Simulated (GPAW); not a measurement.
# 1T-PdTe2 monolayer: work function by functional and basis

Aim: the work function of both faces of 1T-PdTe2 monolayer, and its spread over functionals and bases.

Calculated with GPAW 26.7.0; GPAW, PAW setups; layer in a repeated cell with vacuum, relaxation of atoms and in-plane cell, in the first sound run; inputs show where later runs differ.

## Step 1: The starting structure

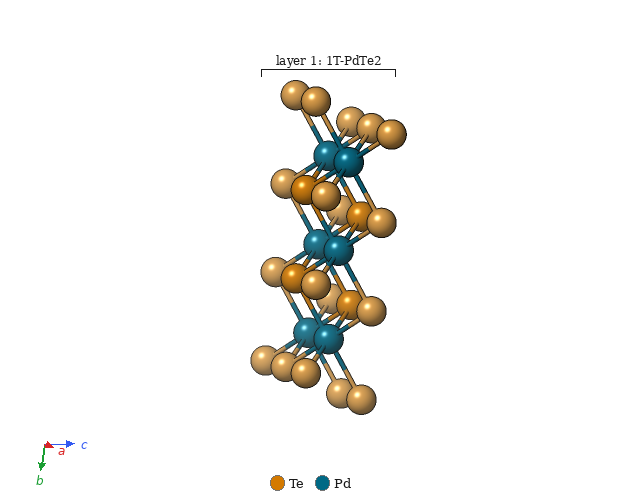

The starting structure, seen from the side, with the c axis across the page (tellurium orange, palladium blue). 1×2×1 cells are drawn. Some periodic images of atoms are drawn too.

The cell holds 3 atoms: 2 Te and 1 Pd. Cell: a = 4.030 Å, b = 4.030 Å, c = 18.541 Å, α = 90.0°, β = 90.0°, γ = 120.0°. Vacuum lies along c.

## Step 2: Relaxation

Forces are removed first; all later runs use this geometry.

The input, run.py:

```python
import json
import numpy as np
from ase import Atoms
from ase.filters import FrechetCellFilter
from ase.optimize import BFGS
from gpaw import GPAW, PW

slab = Atoms(
    ['Te', 'Pd', 'Te'],
    positions=[
        [2.01500, 1.16336, 8.00000],
        [0.00000, 0.00000, 9.27050],
        [-0.00000, 2.32672, 10.54100]],
    cell=[[4.03, 0.0, 0.0], [-2.015, 3.49008, 0.0], [0.0, 0.0, 18.541]],
    pbc=[True, True, True])

slab.calc = GPAW(mode=PW(600), xc='PBE', kpts={'size': (9, 9, 1), 'gamma': True},
                 occupations={'name': 'fermi-dirac', 'width': 0.05}, nbands='160%',
                 convergence={'density': 1e-05}, maxiter=200,
                 symmetry={'tolerance': 1e-3}, txt='slab.txt')
result = {}
# The in-plane cell is free; stress needs a cell that repeats along all three vectors
path = []
opt = BFGS(FrechetCellFilter(slab, mask=[1, 1, 0, 0, 0, 1]), maxstep=0.2)
opt.attach(lambda: path.append((slab.get_potential_energy(), slab.positions.tolist(), slab.get_forces().tolist())))
result['relaxed'] = bool(opt.run(fmax=0.02, steps=45))
result['path'] = path
result['cell'] = slab.cell.tolist()
print('in-plane lattice', slab.cell.cellpar().round(4)[[0, 1, 5]])
energy = slab.get_potential_energy()
fermi = slab.calc.get_fermi_level()
v = slab.calc.get_electrostatic_potential().mean((0, 1)) - fermi
n = slab.calc.get_pseudo_density().mean((0, 1))
L = slab.cell[2, 2]
z = np.arange(len(v)) * L / len(v)
low, high = slab.positions[:, 2].min(), slab.positions[:, 2].max()
below, above = np.interp([low - 5.8, high + 5.8], z, v)
slopes = [np.interp(x, z, np.gradient(v, z)) for x in (low - 5.8, high + 5.8)]
eps = np.array([[slab.calc.get_eigenvalues(k, s) for k in range(len(slab.calc.get_ibz_k_points()))]
                for s in range(slab.calc.get_number_of_spins())]) - fermi
top, bottom = eps[eps < 0].max(), eps[eps > 0].min()
dipole = slab.get_dipole_moment()[2]
print(f'energy {energy:.4f} eV, Fermi level {fermi:.4f} eV, dipole {dipole:.5f} e A')
print(f'potential 5.8 A off the faces, from the Fermi level: lower {below:.4f} eV, upper {above:.4f} eV')
print(f'slope of the potential there: lower {slopes[0]:.5f}, upper {slopes[1]:.5f} eV/A')
print(f'nearest levels on the mesh: {top:.4f} and {bottom:.4f} eV')
print('magnetic moment', round(slab.get_magnetic_moment(), 3))
result.update(energy=energy, fermi=fermi, dipole=dipole, below=below, above=above, slopes=slopes, edges=[top, bottom],
              z=z.tolist(), v=v.tolist(), n=n.tolist(), positions=slab.positions.tolist(),
              forces=slab.get_forces(apply_constraint=False).tolist(), moments=slab.get_magnetic_moments().tolist())
json.dump(result, open('result.json', 'w'))
```

On the command line:

```console
$ OMP_NUM_THREADS=1 OPENBLAS_NUM_THREADS=1 python run.py
```

The log of the run:

```text
Step          Energy          fmax
BFGS:    0      -10.939502        0.955888
BFGS:    1      -10.973721        0.742104
BFGS:    2      -11.019234        0.188644
BFGS:    3      -11.021310        0.181544
BFGS:    4      -11.024904        0.228830
BFGS:    5      -11.029494        0.216143
BFGS:    6      -11.033430        0.120939
BFGS:    7      -11.034629        0.035461
BFGS:    8      -11.034772        0.004849
in-plane lattice [  4.0176   4.0176 120.    ]
energy -11.0332 eV, Fermi level -1.0132 eV, dipole -0.00051 e A
potential 5.8 A off the faces, from the Fermi level: lower 4.5330 eV, upper 4.5330 eV
slope of the potential there: lower 0.00005, upper -0.00005 eV/A
nearest levels on the mesh: -0.0871 and 0.1531 eV
magnetic moment 0.0
```

Wall time 6 min (1 thread of Arm Neoverse V2, shared host); peak memory 0.37 GiB.

This step gave:

| Property | Result |
| --- | --- |
| dipole along the normal | -5.15e-4 e·Å |
| levels nearest the Fermi level on the mesh | -0.08712, 0.1531 eV from the Fermi level |

Table of electrostatic potential energy of an electron (without an applied field's), less the Fermi level, planar mean by z:

```
z (Å)  electrostatic potential energy of an electron (without an applied field's), less the Fermi level, planar mean (eV)
    0                                                                                                                4.53
    2                                                                                                                4.53
    4                                                                                                                4.53
    6                                                                                                                4.23
    8                                                                                                               -15.1
   10                                                                                                               -6.97
   12                                                                                                                3.26
   14                                                                                                                4.53
   16                                                                                                                4.53
   18                                                                                                                4.53
```

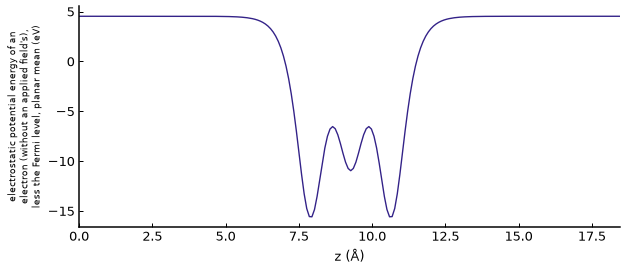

Electrostatic potential energy of an electron (without an applied field's), less the Fermi level, planar mean, plotted against z.

The pseudo valence density, planar mean oscillates, so the rows of the table below give means over windows of 1 Å about each position, cut where the curve ends. Its maxima inside the range that stand out by 2 % of the span (Å: e/Å³): 7.4: 0.234, 9.4: 1.33, 11.1: 0.234. Its minima: 7.9: 0.113, 10.6: 0.113.

Pseudo valence density, planar mean against z; means over each step:

```
z (Å)  pseudo valence density, planar mean (e/Å³)
    4                                      8.5e-5
    5                                     0.00111
    6                                      0.0162
    7                                       0.146
    8                                       0.214
    9                                       0.906
   10                                       0.476
   11                                       0.176
   12                                      0.0633
   13                                     0.00472
   14                                      3.4e-4
   15                                      2.6e-5
```

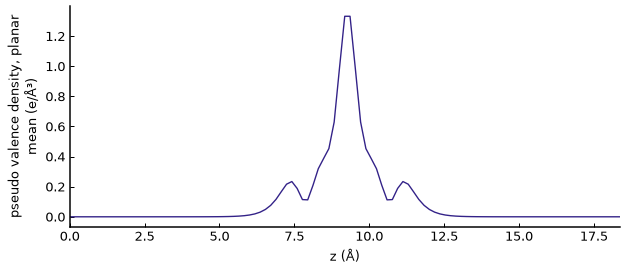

Pseudo valence density, planar mean against z.

The relaxation lowered the energy of the cell by 0.0956 eV (energies extrapolated to zero smearing; the optimiser's log prints free energies). The largest force left on a free atom is 0.0048 eV/Å.

## Step 3: The slab's potential

With the geometry fixed, the planar mean of the potential gives the vacuum level on each side.

This step: GPAW, PAW setups; slab in vacuum (GPAW 26.7.0).

The cell differs from the one that the last finished run ended in (c 18.541 → 18.761 Å).

Edit run.py of step 2 so:

```diff
@@ -3,4 +3,2 @@
 from ase import Atoms
-from ase.filters import FrechetCellFilter
-from ase.optimize import BFGS
 from gpaw import GPAW, PW
@@ -10,21 +8,14 @@
     positions=[
-        [2.01500, 1.16336, 8.00000],
-        [0.00000, 0.00000, 9.27050],
-        [-0.00000, 2.32672, 10.54100]],
-    cell=[[4.03, 0.0, 0.0], [-2.015, 3.49008, 0.0], [0.0, 0.0, 18.541]],
-    pbc=[True, True, True])
+        [2.00882, 1.15979, 8.00000],
+        [-0.00000, -0.00000, 9.38036],
+        [-0.00000, 2.31959, 10.76072]],
+    cell=[[4.01765, 0.0, 0.0], [-2.00882, 3.47938, 0.0], [0.0, 0.0, 18.7607]],
+    pbc=[True, True, False])
 
-slab.calc = GPAW(mode=PW(600), xc='PBE', kpts={'size': (9, 9, 1), 'gamma': True},
+slab.calc = GPAW(mode=PW(400), xc='PBE', kpts={'size': (9, 9, 1), 'gamma': True},
                  occupations={'name': 'fermi-dirac', 'width': 0.05}, nbands='160%',
                  convergence={'density': 1e-05}, maxiter=200,
+                 poissonsolver={'dipolelayer': 'xy'},
                  symmetry={'tolerance': 1e-3}, txt='slab.txt')
 result = {}
-# The in-plane cell is free; stress needs a cell that repeats along all three vectors
-path = []
-opt = BFGS(FrechetCellFilter(slab, mask=[1, 1, 0, 0, 0, 1]), maxstep=0.2)
-opt.attach(lambda: path.append((slab.get_potential_energy(), slab.positions.tolist(), slab.get_forces().tolist())))
-result['relaxed'] = bool(opt.run(fmax=0.02, steps=45))
-result['path'] = path
-result['cell'] = slab.cell.tolist()
-print('in-plane lattice', slab.cell.cellpar().round(4)[[0, 1, 5]])
 energy = slab.get_potential_energy()
```

The log of the run:

```text
energy -10.9696 eV, Fermi level -1.0531 eV, dipole -0.00024 e A
potential 5.8 A off the faces, from the Fermi level: lower 4.5340 eV, upper 4.5310 eV
slope of the potential there: lower 0.00001, upper -0.00001 eV/A
nearest levels on the mesh: -0.0874 and 0.1534 eV
magnetic moment 0.0
```

Run time: 26 s. Hardware: 1 thread; peak memory 0.21 GiB.

This step gave:

- dipole along the normal: -2.40e-4 e·Å
- levels nearest the Fermi level on the mesh: -0.08740, 0.1534 eV from the Fermi level
- upper work function: 4.531 eV
- lower work function: 4.534 eV

Table of electrostatic potential energy of an electron (without an applied field's), less the Fermi level, planar mean by z:

```
z (Å)  electrostatic potential energy of an electron (without an applied field's), less the Fermi level, planar mean (eV)
    0                                                                                                                4.53
    2                                                                                                                4.53
    4                                                                                                                4.53
    6                                                                                                                4.31
    8                                                                                                               -15.6
   10                                                                                                               -6.55
   12                                                                                                                2.82
   14                                                                                                                4.52
   16                                                                                                                4.53
   18                                                                                                                4.53
```

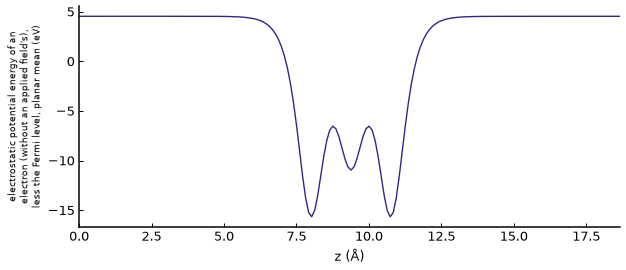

Electrostatic potential energy of an electron (without an applied field's), less the Fermi level, planar mean, plotted against z.

The pseudo valence density, planar mean oscillates, so the rows of the table below give means over windows of 1 Å about each position, cut where the curve ends. Its maxima inside the range that stand out by 2 % of the span (Å: e/Å³): 7.5: 0.235, 9.4: 1.39, 11.3: 0.235. Its minima: 7.9: 0.104, 10.8: 0.104.

Table of pseudo valence density, planar mean by z; means over each step:

```
z (Å)  pseudo valence density, planar mean (e/Å³)
    4                                      6.5e-5
    5                                      8.6e-4
    6                                      0.0122
    7                                       0.126
    8                                       0.198
    9                                       0.814
   10                                       0.584
   11                                       0.179
   12                                      0.0817
   13                                     0.00629
   14                                      4.5e-4
   15                                      3.6e-5
```

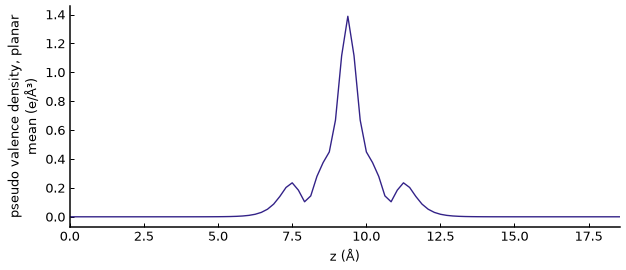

Pseudo valence density, planar mean, plotted against z.

The potential is flat to 1.4e-5 eV/Å where it is read, so the vacuum is wide enough.

## Step 4: Self-consistent run: xc = "vdW-DF2"

The same geometry under vdW-DF2, to see how far the functional moves the levels against the vacuum (the van der Waals functionals take revPBE setups).

Edit run.py of step 3 so:

```diff
@@ -14,3 +14,3 @@
 
-slab.calc = GPAW(mode=PW(400), xc='PBE', kpts={'size': (9, 9, 1), 'gamma': True},
+slab.calc = GPAW(mode=PW(400), xc='vdW-DF2', kpts={'size': (9, 9, 1), 'gamma': True},
                  occupations={'name': 'fermi-dirac', 'width': 0.05}, nbands='160%',
```

The log of the run:

```text
energy -307.0103 eV, Fermi level -1.3205 eV, dipole -0.00024 e A
potential 5.8 A off the faces, from the Fermi level: lower 4.9438 eV, upper 4.9408 eV
slope of the potential there: lower -0.00023, upper 0.00023 eV/A
nearest levels on the mesh: -0.0499 and 0.1154 eV
magnetic moment 0.0
```

Run time: 33 s. Hardware: 1 thread; peak memory 0.39 GiB.

This step gave:

```
dipole along the normal                    : -2.38e-4 e·Å
levels nearest the Fermi level on the mesh : -0.04994, 0.1154 eV from the Fermi level
upper work function                        : 4.941 eV
lower work function                        : 4.944 eV
```

Electrostatic potential energy of an electron (without an applied field's), less the Fermi level, planar mean against z:

```
z (Å)  electrostatic potential energy of an electron (without an applied field's), less the Fermi level, planar mean (eV)
    0                                                                                                                4.94
    1                                                                                                                4.94
    2                                                                                                                4.94
    3                                                                                                                4.94
    4                                                                                                                4.94
    5                                                                                                                4.92
    6                                                                                                                4.66
    7                                                                                                                1.46
    8                                                                                                               -15.6
    9                                                                                                               -8.13
   10                                                                                                               -6.71
   11                                                                                                               -12.6
   12                                                                                                                3.03
   13                                                                                                                4.78
   14                                                                                                                4.93
   15                                                                                                                4.94
   16                                                                                                                4.94
   17                                                                                                                4.94
   18                                                                                                                4.94
```

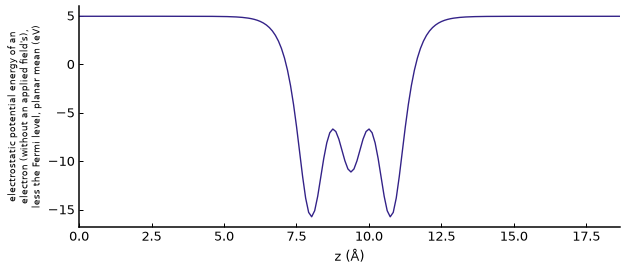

Electrostatic potential energy of an electron (without an applied field's), less the Fermi level, planar mean against z.

The pseudo valence density, planar mean oscillates, so the rows of the table below give means over windows of 1 Å about each position, cut where the curve ends. Its maxima inside the range that stand out by 2 % of the span (Å: e/Å³): 7.5: 0.235, 9.4: 1.39, 11.3: 0.235. Its minima: 7.9: 0.103, 10.8: 0.103.

Pseudo valence density, planar mean against z; means over each step:

```
z (Å)  pseudo valence density, planar mean (e/Å³)
    4                                      9.4e-5
    5                                     0.00108
    6                                      0.0132
    7                                       0.126
    8                                       0.197
    9                                       0.814
   10                                       0.584
   11                                       0.178
   12                                      0.0821
   13                                     0.00704
   14                                      5.9e-4
   15                                      5.4e-5
```

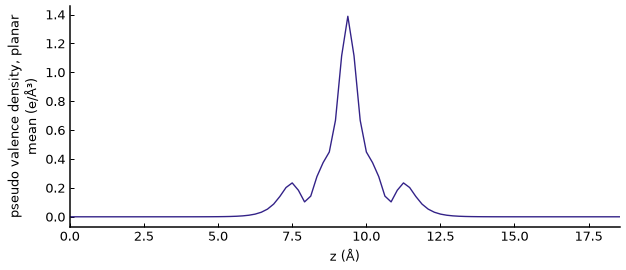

Pseudo valence density, planar mean, plotted against z.

Force by atom:

```
atom  x (eV/Å)  y (eV/Å)  z (eV/Å)  size
 Te1      0.00      0.00     -1.22  1.22
 Pd2      0.00      0.00      0.00  0.00
 Te3      0.00      0.00      1.22  1.22
```

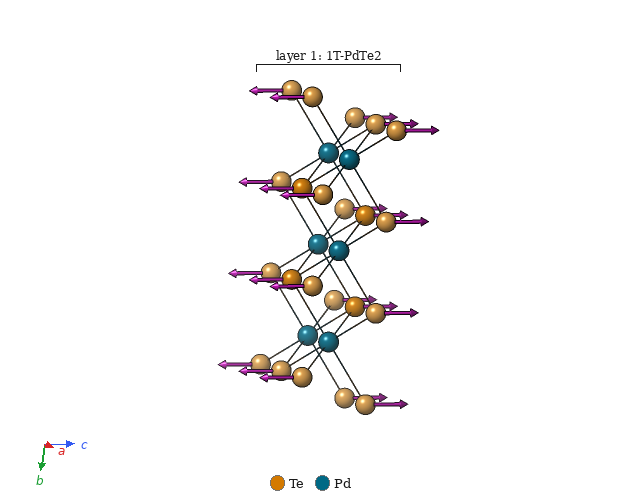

Force as arrows, the longest 1.22 eV/Å. 1×2×1 cells are drawn. Some periodic images of atoms are drawn too.

The upper face's work function is 4.941 eV, against 4.531 eV in the first plane-wave PBE run at this geometry.

## Step 5: Self-consistent run: xc = "revPBE"

The same geometry under revPBE, to see how far the functional moves the levels against the vacuum.

Edit run.py of step 4 so:

```diff
@@ -14,3 +14,3 @@
 
-slab.calc = GPAW(mode=PW(400), xc='vdW-DF2', kpts={'size': (9, 9, 1), 'gamma': True},
+slab.calc = GPAW(mode=PW(400), xc='revPBE', kpts={'size': (9, 9, 1), 'gamma': True},
                  occupations={'name': 'fermi-dirac', 'width': 0.05}, nbands='160%',
```

The log of the run:

```text
energy -9.9192 eV, Fermi level -0.9553 eV, dipole -0.00024 e A
potential 5.8 A off the faces, from the Fermi level: lower 4.4282 eV, upper 4.4252 eV
slope of the potential there: lower 0.00001, upper -0.00001 eV/A
nearest levels on the mesh: -0.0988 and 0.1644 eV
magnetic moment 0.0
```

The job ended after 26 s (1 thread; peak memory 0.21 GiB).

Numbers from this step:

| Quantity | Value |
| --- | --- |
| dipole along the normal | -2.39e-4 e·Å |
| levels nearest the Fermi level on the mesh | -0.09878, 0.1644 eV from the Fermi level |
| upper work function | 4.425 eV |
| lower work function | 4.428 eV |

The upper face's work function is 4.425 eV, against 4.531 eV in the first plane-wave PBE run at this geometry.

(Continued in part 2 of 2.)

[Logs are printed without paths, hosts, clocks, repeated set-up lines and the standing remarks that a program may print on its own settings, such as how far it seeks lower states.]

[Hosts, paths, dates, database ids (printed as entryN), source tags and the programs' standing remarks are cut or masked in the printed files.]
